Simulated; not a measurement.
## Molecular dynamics of BPNH$_{5}$F$_{2}$ (part 1 of 4)

System: BPNH$_{5}$F$_{2}$.
Method: RKS BHLYP/def2-mTZVP.

It belongs to a series of runs on one base structure; here: dynamics from the highest image of the converged band. Figures and captions count atoms from 1; the log counts them from 0 in places.

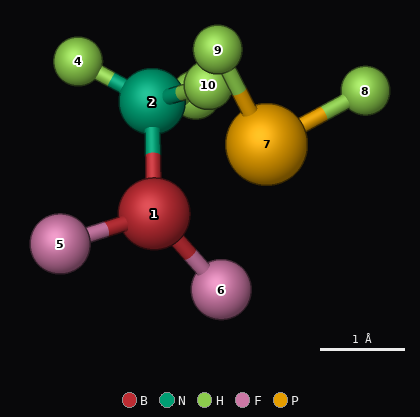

*The starting structure (ball-and-stick view, seen at a tilt; atoms are numbered from 1 in the order of the input).*

Bond lengths as drawn: B–F 1.32 Å, B–N 1.51 Å, H–N 1.01 to 1.28 Å and H–P 1.41 Å.

Results in brief

| quantity | value |
| --- | --- |
| outcome | finished |
| mean temperature over the second half | 994 K |
| trajectory | 200 steps, 100 fs |
| ensemble | nve |
| temperature in the input | 100.0 K |
| time step | 0.5 fs |
| potential energy (last step) | −16972.6521 eV |
| mean-field energy (last step) | −16972.6521 eV |
| largest force (length of the vector) (last step) | 5.363 eV/Å |
| hardware | 4 threads of Arm Neoverse V2, 24 GiB of memory available, shared host |
| wall time | 4.9 min (CPU time 18 min) |
| peak memory | 0.24 GiB |

Notes

So short a trajectory is not equilibrated.

Input
```yaml
crystal:
  periodic: [false, false, false]
  atoms:
    - { symbol: B, position_ang: [-0.045937, 0.054438, 0.271133] }
    - { symbol: "N", position_ang: [-0.043515, -0.17413, 1.766556] }
    - { symbol: H, position_ang: [-0.803427, -0.71432, 2.147679] }
    - { symbol: H, position_ang: [0.839199, -0.398116, 2.196507] }
    - { symbol: F, position_ang: [1.140071, 0.057577, -0.310497] }
    - { symbol: F, position_ang: [-1.111685, -0.381173, -0.375865] }
    - { symbol: P, position_ang: [-0.523068, 2.480454, 0.477203] }
    - { symbol: H, position_ang: [-1.66268, 2.729586, 1.272475] }
    - { symbol: H, position_ang: [0.40119, 3.129586, 1.324067] }
    - { symbol: H, position_ang: [-0.280849, 1.074401, 1.627338] }
basis:
  gaussian: { orbitals: def2-mTZVP }
hamiltonian:
  xc: { name: BHLYP }
md:
  timestep: 0.5
  n_steps: 200
  ensemble: nve
  temperature: 100.0
  initial_velocities: maxwell_boltzmann
  seed: 2927
```

Launched with:
```bash
dft run input.yaml --threads 4 --pin off --max-ram 5120MiB --backend cpu --events-out ev --progress --plain --runs-dir out
```

Log
```
Engine: dft, aarch64-unknown-linux-gnu
Functional definition: BHLYP
  parameter a = 0.5
  exchange = (1 - a)*b88_x + a*exact_x
  correlation = lyp_c
1079 factors; integrals over basis functions are off by at most 7.0e-4 eV
mean field evaluation 1: about -16967.2650 eV, gradient 5.4e1 eV
mean field evaluation 2: about -16967.5857 eV, gradient 5.3e1 eV
mean field evaluation 4: about -16971.9215 eV, gradient 1.3e0 eV
mean field evaluation 8: about -16972.0282 eV, gradient 4.6e-2 eV
mean field evaluation 16: about -16972.0282 eV, gradient 2.0e-5 eV
mean field -16972.02816282 eV, -623.7105309299 hartree, gradient 2.0e-5 eV, S^2 0.000000; 0 other end points of the search recorded, 0 dependent functions left out
the calculation of the forces begins
reference -16972.02833766 eV, -623.7105373550 hartree; 25, 25 occupied and 88, 88 virtual orbitals, 1079 factors
md step     0: t =     0.00 fs  T =   100.0 K  F+E_penalty+E_count = -16972.02816282 eV  E_kin = 0.103408 eV  conserved = -16971.92475482 eV  (27 SCF iters)
these checks for a lower state are left out or cut short: starts, cluster_reference, orbital_swaps, neighbouring_geometries, increment
1079 factors; integrals over basis functions are off by at most 7.0e-4 eV
mean field -16972.02558430 eV, -623.7104361708 hartree, gradient 1.9e-5 eV, S^2 0.000000; 0 other end points of the search recorded, 0 dependent functions left out
the calculation of the forces begins
reference -16972.02575913 eV, -623.7104425956 hartree; 25, 25 occupied and 88, 88 virtual orbitals, 1079 factors
md step     1: t =     0.50 fs  T =    97.5 K  F+E_penalty+E_count = -16972.02558430 eV  E_kin = 0.100866 eV  conserved = -16971.92471804 eV  (25 SCF iters)
[... from here on the SCF iterations and repeated set-up lines of each step are left out, up to the last step ...]
md step     2: t =     1.00 fs  T =    91.0 K  F+E_penalty+E_count = -16972.01873570 eV  E_kin = 0.094117 eV  conserved = -16971.92461865 eV  (26 SCF iters)
md step     3: t =     1.50 fs  T =    81.9 K  F+E_penalty+E_count = -16972.00918892 eV  E_kin = 0.084697 eV  conserved = -16971.92449228 eV  (25 SCF iters)
md step     4: t =     2.00 fs  T =    72.1 K  F+E_penalty+E_count = -16971.99894291 eV  E_kin = 0.074564 eV  conserved = -16971.92437863 eV  (25 SCF iters)
md step     5: t =     2.50 fs  T =    63.3 K  F+E_penalty+E_count = -16971.98979709 eV  E_kin = 0.065488 eV  conserved = -16971.92430872 eV  (26 SCF iters)
md step     6: t =     3.00 fs  T =    56.6 K  F+E_penalty+E_count = -16971.98285865 eV  E_kin = 0.058562 eV  conserved = -16971.92429670 eV  (26 SCF iters)
md step     7: t =     3.50 fs  T =    52.2 K  F+E_penalty+E_count = -16971.97831979 eV  E_kin = 0.053983 eV  conserved = -16971.92433632 eV  (26 SCF iters)
md step     8: t =     4.00 fs  T =    49.5 K  F+E_penalty+E_count = -16971.97556239 eV  E_kin = 0.051160 eV  conserved = -16971.92440233 eV  (26 SCF iters)
md step     9: t =     4.50 fs  T =    47.5 K  F+E_penalty+E_count = -16971.97356020 eV  E_kin = 0.049102 eV  conserved = -16971.92445860 eV  (26 SCF iters)
md step    10: t =     5.00 fs  T =    45.4 K  F+E_penalty+E_count = -16971.97144576 eV  E_kin = 0.046974 eV  conserved = -16971.92447205 eV  (26 SCF iters)
md step    11: t =     5.50 fs  T =    43.1 K  F+E_penalty+E_count = -16971.96901982 eV  E_kin = 0.044591 eV  conserved = -16971.92442890 eV  (26 SCF iters)
md step    12: t =     6.00 fs  T =    41.2 K  F+E_penalty+E_count = -16971.96695499 eV  E_kin = 0.042610 eV  conserved = -16971.92434473 eV  (26 SCF iters)
md step    13: t =     6.50 fs  T =    40.9 K  F+E_penalty+E_count = -16971.96654834 eV  E_kin = 0.042289 eV  conserved = -16971.92425930 eV  (26 SCF iters)
md step    14: t =     7.00 fs  T =    43.4 K  F+E_penalty+E_count = -16971.96911033 eV  E_kin = 0.044895 eV  conserved = -16971.92421516 eV  (26 SCF iters)
md step    15: t =     7.50 fs  T =    49.4 K  F+E_penalty+E_count = -16971.97531771 eV  E_kin = 0.051086 eV  conserved = -16971.92423180 eV  (26 SCF iters)
md step    16: t =     8.00 fs  T =    58.6 K  F+E_penalty+E_count = -16971.98491835 eV  E_kin = 0.060625 eV  conserved = -16971.92429351 eV  (25 SCF iters)
md step    17: t =     8.50 fs  T =    70.2 K  F+E_penalty+E_count = -16971.99696911 eV  E_kin = 0.072609 eV  conserved = -16971.92435967 eV  (26 SCF iters)
md step    18: t =     9.00 fs  T =    83.2 K  F+E_penalty+E_count = -16972.01045419 eV  E_kin = 0.086065 eV  conserved = -16971.92438969 eV  (26 SCF iters)
md step    19: t =     9.50 fs  T =    97.2 K  F+E_penalty+E_count = -16972.02491694 eV  E_kin = 0.100554 eV  conserved = -16971.92436342 eV  (26 SCF iters)
md step    20: t =    10.00 fs  T =   112.7 K  F+E_penalty+E_count = -16972.04078416 eV  E_kin = 0.116496 eV  conserved = -16971.92428862 eV  (28 SCF iters)
md step    21: t =    10.50 fs  T =   130.6 K  F+E_penalty+E_count = -16972.05926561 eV  E_kin = 0.135071 eV  conserved = -16971.92419454 eV  (33 SCF iters)
md step    22: t =    11.00 fs  T =   152.6 K  F+E_penalty+E_count = -16972.08191615 eV  E_kin = 0.157796 eV  conserved = -16971.92412020 eV  (33 SCF iters)
md step    23: t =    11.50 fs  T =   179.8 K  F+E_penalty+E_count = -16972.11004125 eV  E_kin = 0.185937 eV  conserved = -16971.92410439 eV  (33 SCF iters)
md step    24: t =    12.00 fs  T =   212.7 K  F+E_penalty+E_count = -16972.14411551 eV  E_kin = 0.219938 eV  conserved = -16971.92417722 eV  (33 SCF iters)
md step    25: t =    12.50 fs  T =   250.5 K  F+E_penalty+E_count = -16972.18334483 eV  E_kin = 0.258991 eV  conserved = -16971.92435413 eV  (34 SCF iters)
md step    26: t =    13.00 fs  T =   290.9 K  F+E_penalty+E_count = -16972.22547913 eV  E_kin = 0.300854 eV  conserved = -16971.92462528 eV  (33 SCF iters)
md step    27: t =    13.50 fs  T =   330.8 K  F+E_penalty+E_count = -16972.26702734 eV  E_kin = 0.342088 eV  conserved = -16971.92493937 eV  (32 SCF iters)
md step    28: t =    14.00 fs  T =   366.4 K  F+E_penalty+E_count = -16972.30409097 eV  E_kin = 0.378902 eV  conserved = -16971.92518870 eV  (32 SCF iters)
md step    29: t =    14.50 fs  T =   395.3 K  F+E_penalty+E_count = -16972.33397813 eV  E_kin = 0.408755 eV  conserved = -16971.92522285 eV  (32 SCF iters)
md step    30: t =    15.00 fs  T =   418.1 K  F+E_penalty+E_count = -16972.35731367 eV  E_kin = 0.432385 eV  conserved = -16971.92492900 eV  (32 SCF iters)
md step    31: t =    15.50 fs  T =   440.1 K  F+E_penalty+E_count = -16972.37942901 eV  E_kin = 0.455057 eV  conserved = -16971.92437248 eV  (32 SCF iters)
md step    32: t =    16.00 fs  T =   469.2 K  F+E_penalty+E_count = -16972.40910698 eV  E_kin = 0.485237 eV  conserved = -16971.92386984 eV  (32 SCF iters)
md step    33: t =    16.50 fs  T =   512.6 K  F+E_penalty+E_count = -16972.45389179 eV  E_kin = 0.530074 eV  conserved = -16971.92381761 eV  (32 SCF iters)
md step    34: t =    17.00 fs  T =   570.8 K  F+E_penalty+E_count = -16972.51454579 eV  E_kin = 0.590203 eV  conserved = -16971.92434318 eV  (32 SCF iters)
md step    35: t =    17.50 fs  T =   636.6 K  F+E_penalty+E_count = -16972.58343809 eV  E_kin = 0.658282 eV  conserved = -16971.92515581 eV  (33 SCF iters)
md step    36: t =    18.00 fs  T =   699.2 K  F+E_penalty+E_count = -16972.64880008 eV  E_kin = 0.723006 eV  conserved = -16971.92579435 eV  (32 SCF iters)
md step    37: t =    18.50 fs  T =   749.9 K  F+E_penalty+E_count = -16972.70142662 eV  E_kin = 0.775449 eV  conserved = -16971.92597799 eV  (32 SCF iters)
md step    38: t =    19.00 fs  T =   786.4 K  F+E_penalty+E_count = -16972.73890255 eV  E_kin = 0.813183 eV  conserved = -16971.92571926 eV  (29 SCF iters)
md step    39: t =    19.50 fs  T =   812.7 K  F+E_penalty+E_count = -16972.76557978 eV  E_kin = 0.840371 eV  conserved = -16971.92520871 eV  (32 SCF iters)
md step    40: t =    20.00 fs  T =   836.6 K  F+E_penalty+E_count = -16972.78978713 eV  E_kin = 0.865122 eV  conserved = -16971.92466477 eV  (32 SCF iters)
md step    41: t =    20.50 fs  T =   866.7 K  F+E_penalty+E_count = -16972.82044813 eV  E_kin = 0.896192 eV  conserved = -16971.92425592 eV  (32 SCF iters)
md step    42: t =    21.00 fs  T =   909.3 K  F+E_penalty+E_count = -16972.86436363 eV  E_kin = 0.940278 eV  conserved = -16971.92408550 eV  (32 SCF iters)
md step    43: t =    21.50 fs  T =   967.3 K  F+E_penalty+E_count = -16972.92448678 eV  E_kin = 1.000285 eV  conserved = -16971.92420148 eV  (32 SCF iters)
md step    44: t =    22.00 fs  T =  1039.1 K  F+E_penalty+E_count = -16972.99911443 eV  E_kin = 1.074511 eV  conserved = -16971.92460294 eV  (32 SCF iters)
md step    45: t =    22.50 fs  T =  1118.6 K  F+E_penalty+E_count = -16973.08192955 eV  E_kin = 1.156697 eV  conserved = -16971.92523243 eV  (32 SCF iters)
md step    46: t =    23.00 fs  T =  1196.3 K  F+E_penalty+E_count = -16973.16302361 eV  E_kin = 1.237070 eV  conserved = -16971.92595326 eV  (32 SCF iters)
md step    47: t =    23.50 fs  T =  1261.7 K  F+E_penalty+E_count = -16973.23120674 eV  E_kin = 1.304675 eV  conserved = -16971.92653223 eV  (32 SCF iters)
md step    48: t =    24.00 fs  T =  1306.6 K  F+E_penalty+E_count = -16973.27776313 eV  E_kin = 1.351087 eV  conserved = -16971.92667632 eV  (32 SCF iters)
md step    49: t =    24.50 fs  T =  1329.4 K  F+E_penalty+E_count = -16973.30090776 eV  E_kin = 1.374717 eV  conserved = -16971.92619066 eV  (32 SCF iters)
md step    50: t =    25.00 fs  T =  1337.6 K  F+E_penalty+E_count = -16973.30845687 eV  E_kin = 1.383230 eV  conserved = -16971.92522735 eV  (32 SCF iters)
md step    51: t =    25.50 fs  T =  1344.9 K  F+E_penalty+E_count = -16973.31515330 eV  E_kin = 1.390775 eV  conserved = -16971.92437809 eV  (33 SCF iters)
md step    52: t =    26.00 fs  T =  1363.0 K  F+E_penalty+E_count = -16973.33373963 eV  E_kin = 1.409440 eV  conserved = -16971.92429930 eV  (32 SCF iters)
md step    53: t =    26.50 fs  T =  1392.9 K  F+E_penalty+E_count = -16973.36542800 eV  E_kin = 1.440332 eV  conserved = -16971.92509639 eV  (32 SCF iters)
md step    54: t =    27.00 fs  T =  1423.7 K  F+E_penalty+E_count = -16973.39838221 eV  E_kin = 1.472178 eV  conserved = -16971.92620379 eV  (32 SCF iters)
md step    55: t =    27.50 fs  T =  1439.9 K  F+E_penalty+E_count = -16973.41586923 eV  E_kin = 1.488940 eV  conserved = -16971.92692910 eV  (32 SCF iters)
md step    56: t =    28.00 fs  T =  1430.8 K  F+E_penalty+E_count = -16973.40655555 eV  E_kin = 1.479581 eV  conserved = -16971.92697433 eV  (33 SCF iters)
md step    57: t =    28.50 fs  T =  1395.3 K  F+E_penalty+E_count = -16973.36934844 eV  E_kin = 1.442879 eV  conserved = -16971.92646932 eV  (28 SCF iters)
md step    58: t =    29.00 fs  T =  1340.4 K  F+E_penalty+E_count = -16973.31183247 eV  E_kin = 1.386113 eV  conserved = -16971.92571992 eV  (33 SCF iters)
md step    59: t =    29.50 fs  T =  1277.2 K  F+E_penalty+E_count = -16973.24572282 eV  E_kin = 1.320721 eV  conserved = -16971.92500174 eV  (32 SCF iters)
md step    60: t =    30.00 fs  T =  1216.5 K  F+E_penalty+E_count = -16973.18249172 eV  E_kin = 1.258000 eV  conserved = -16971.92449178 eV  (32 SCF iters)
md step    61: t =    30.50 fs  T =  1166.4 K  F+E_penalty+E_count = -16973.13041047 eV  E_kin = 1.206131 eV  conserved = -16971.92427937 eV  (33 SCF iters)
md step    62: t =    31.00 fs  T =  1130.1 K  F+E_penalty+E_count = -16973.09298892 eV  E_kin = 1.168597 eV  conserved = -16971.92439224 eV  (32 SCF iters)
md step    63: t =    31.50 fs  T =  1106.0 K  F+E_penalty+E_count = -16973.06848848 eV  E_kin = 1.143684 eV  conserved = -16971.92480405 eV  (32 SCF iters)
md step    64: t =    32.00 fs  T =  1087.9 K  F+E_penalty+E_count = -16973.05040691 eV  E_kin = 1.124989 eV  conserved = -16971.92541785 eV  (32 SCF iters)
md step    65: t =    32.50 fs  T =  1066.8 K  F+E_penalty+E_count = -16973.02916161 eV  E_kin = 1.103124 eV  conserved = -16971.92603796 eV  (32 SCF iters)
md step    66: t =    33.00 fs  T =  1033.7 K  F+E_penalty+E_count = -16972.99530370 eV  E_kin = 1.068931 eV  conserved = -16971.92637299 eV  (33 SCF iters)
md step    67: t =    33.50 fs  T =   984.4 K  F+E_penalty+E_count = -16972.94404653 eV  E_kin = 1.017906 eV  conserved = -16971.92614031 eV  (32 SCF iters)
md step    68: t =    34.00 fs  T =   922.6 K  F+E_penalty+E_count = -16972.87936925 eV  E_kin = 0.954071 eV  conserved = -16971.92529869 eV  (32 SCF iters)
md step    69: t =    34.50 fs  T =   860.7 K  F+E_penalty+E_count = -16972.81426179 eV  E_kin = 0.890015 eV  conserved = -16971.92424632 eV  (32 SCF iters)
md step    70: t =    35.00 fs  T =   813.2 K  F+E_penalty+E_count = -16972.76454784 eV  E_kin = 0.840895 eV  conserved = -16971.92365279 eV  (32 SCF iters)
md step    71: t =    35.50 fs  T =   788.3 K  F+E_penalty+E_count = -16972.73908641 eV  E_kin = 0.815195 eV  conserved = -16971.92389169 eV  (32 SCF iters)
md step    72: t =    36.00 fs  T =   783.0 K  F+E_penalty+E_count = -16972.73438521 eV  E_kin = 0.809701 eV  conserved = -16971.92468390 eV  (32 SCF iters)
md step    73: t =    36.50 fs  T =   786.3 K  F+E_penalty+E_count = -16972.73854710 eV  E_kin = 0.813139 eV  conserved = -16971.92540848 eV  (32 SCF iters)
md step    74: t =    37.00 fs  T =   787.8 K  F+E_penalty+E_count = -16972.74031599 eV  E_kin = 0.814658 eV  conserved = -16971.92565787 eV  (32 SCF iters)
md step    75: t =    37.50 fs  T =   783.3 K  F+E_penalty+E_count = -16972.73539534 eV  E_kin = 0.809971 eV  conserved = -16971.92542431 eV  (28 SCF iters)
md step    76: t =    38.00 fs  T =   775.6 K  F+E_penalty+E_count = -16972.72695554 eV  E_kin = 0.802021 eV  conserved = -16971.92493453 eV  (32 SCF iters)
md step    77: t =    38.50 fs  T =   771.7 K  F+E_penalty+E_count = -16972.72241285 eV  E_kin = 0.797974 eV  conserved = -16971.92443886 eV  (32 SCF iters)
md step    78: t =    39.00 fs  T =   778.9 K  F+E_penalty+E_count = -16972.72955397 eV  E_kin = 0.805437 eV  conserved = -16971.92411680 eV  (32 SCF iters)
md step    79: t =    39.50 fs  T =   802.2 K  F+E_penalty+E_count = -16972.75359822 eV  E_kin = 0.829528 eV  conserved = -16971.92407028 eV  (32 SCF iters)
md step    80: t =    40.00 fs  T =   842.4 K  F+E_penalty+E_count = -16972.79546207 eV  E_kin = 0.871121 eV  conserved = -16971.92434117 eV  (32 SCF iters)
md step    81: t =    40.50 fs  T =   895.6 K  F+E_penalty+E_count = -16972.85104197 eV  E_kin = 0.926124 eV  conserved = -16971.92491822 eV  (32 SCF iters)
md step    82: t =    41.00 fs  T =   953.2 K  F+E_penalty+E_count = -16972.91144548 eV  E_kin = 0.985724 eV  conserved = -16971.92572140 eV  (32 SCF iters)
md step    83: t =    41.50 fs  T =  1003.6 K  F+E_penalty+E_count = -16972.96439159 eV  E_kin = 1.037817 eV  conserved = -16971.92657462 eV  (32 SCF iters)
md step    84: t =    42.00 fs  T =  1034.7 K  F+E_penalty+E_count = -16972.99713496 eV  E_kin = 1.069938 eV  conserved = -16971.92719684 eV  (32 SCF iters)
md step    85: t =    42.50 fs  T =  1038.2 K  F+E_penalty+E_count = -16973.00089070 eV  E_kin = 1.073614 eV  conserved = -16971.92727668 eV  (32 SCF iters)
md step    86: t =    43.00 fs  T =  1014.2 K  F+E_penalty+E_count = -16972.97545329 eV  E_kin = 1.048780 eV  conserved = -16971.92667338 eV  (32 SCF iters)
md step    87: t =    43.50 fs  T =   972.2 K  F+E_penalty+E_count = -16972.93093443 eV  E_kin = 1.005285 eV  conserved = -16971.92564924 eV  (32 SCF iters)
md step    88: t =    44.00 fs  T =   927.0 K  F+E_penalty+E_count = -16972.88345040 eV  E_kin = 0.958620 eV  conserved = -16971.92483059 eV  (32 SCF iters)
md step    89: t =    44.50 fs  T =   890.6 K  F+E_penalty+E_count = -16972.84573494 eV  E_kin = 0.921001 eV  conserved = -16971.92473416 eV  (31 SCF iters)
md step    90: t =    45.00 fs  T =   864.8 K  F+E_penalty+E_count = -16972.81960064 eV  E_kin = 0.894313 eV  conserved = -16971.92528732 eV  (31 SCF iters)
md step    91: t =    45.50 fs  T =   842.3 K  F+E_penalty+E_count = -16972.79693202 eV  E_kin = 0.870994 eV  conserved = -16971.92593832 eV  (31 SCF iters)
md step    92: t =    46.00 fs  T =   813.8 K  F+E_penalty+E_count = -16972.76773209 eV  E_kin = 0.841542 eV  conserved = -16971.92618986 eV  (31 SCF iters)
md step    93: t =    46.50 fs  T =   775.4 K  F+E_penalty+E_count = -16972.72772144 eV  E_kin = 0.801802 eV  conserved = -16971.92591945 eV  (27 SCF iters)
md step    94: t =    47.00 fs  T =   730.4 K  F+E_penalty+E_count = -16972.68059439 eV  E_kin = 0.755294 eV  conserved = -16971.92530051 eV  (31 SCF iters)
md step    95: t =    47.50 fs  T =   687.7 K  F+E_penalty+E_count = -16972.63569236 eV  E_kin = 0.711106 eV  conserved = -16971.92458655 eV  (30 SCF iters)
md step    96: t =    48.00 fs  T =   657.7 K  F+E_penalty+E_count = -16972.60414709 eV  E_kin = 0.680165 eV  conserved = -16971.92398185 eV  (31 SCF iters)
md step    97: t =    48.50 fs  T =   649.8 K  F+E_penalty+E_count = -16972.59557131 eV  E_kin = 0.671957 eV  conserved = -16971.92361421 eV  (31 SCF iters)
md step    98: t =    49.00 fs  T =   669.5 K  F+E_penalty+E_count = -16972.61587761 eV  E_kin = 0.692326 eV  conserved = -16971.92355194 eV  (31 SCF iters)
md step    99: t =    49.50 fs  T =   717.8 K  F+E_penalty+E_count = -16972.66607990 eV  E_kin = 0.742262 eV  conserved = -16971.92381806 eV  (32 SCF iters)
md step   100: t =    50.00 fs  T =   790.6 K  F+E_penalty+E_count = -16972.74190609 eV  E_kin = 0.817521 eV  conserved = -16971.92438509 eV  (32 SCF iters)
md step   101: t =    50.50 fs  T =   879.2 K  F+E_penalty+E_count = -16972.83430799 eV  E_kin = 0.909156 eV  conserved = -16971.92515150 eV  (32 SCF iters)
md step   102: t =    51.00 fs  T =   972.1 K  F+E_penalty+E_count = -16972.93118405 eV  E_kin = 1.005263 eV  conserved = -16971.92592146 eV  (32 SCF iters)
md step   103: t =    51.50 fs  T =  1058.1 K  F+E_penalty+E_count = -16973.02053713 eV  E_kin = 1.094109 eV  conserved = -16971.92642767 eV  (32 SCF iters)
```
